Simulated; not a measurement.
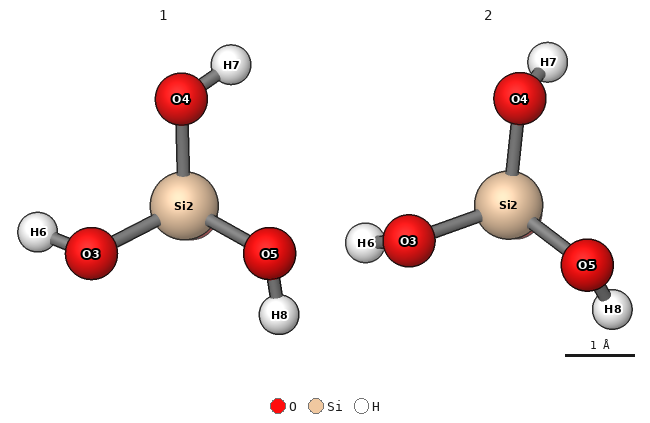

Two geometries of SiH$_{3}$O$_{4}$ (charge −1), drawn at one scale. One is the start of a relaxation, the other its converged end. The picture is a ball-and-stick view, seen face on.

Method: RKS PBE0-D4/def2-TZVPD. Settings: force threshold 0.005 eV/Å; at most 150 steps.

Which one is relaxed?

Answer. Structure 2 is the relaxed one. The start comes from GFN2-xTB. The largest moves after the best rigid fit, 0.25 Å, are those of H atoms. By element the largest moves are H 0.25 Å, O 0.24 Å, Si 0.14 Å. Near-neighbour distances that change, for instance: O–Si 1.542 → 1.558 Å, H–O 0.951 → 0.959 Å. Bond angles that change, for instance: Si–O–H 109.6° → 107.0°, Si–O–H 109.5° → 107.0°. Among other motions, groups turn about O–Si by about 35°, O–Si by about 35°, O–Si by about 35°. Over 9 accepted moves (10 points after the start) the energy falls by 0.090 eV. Largest force component: 0.46 eV/Å at the start, 0.0013 eV/Å at the end. The line search rejected the trial step at point 2 of the run, counted from 0. The run took of the order of 2 core-minutes on a shared host.
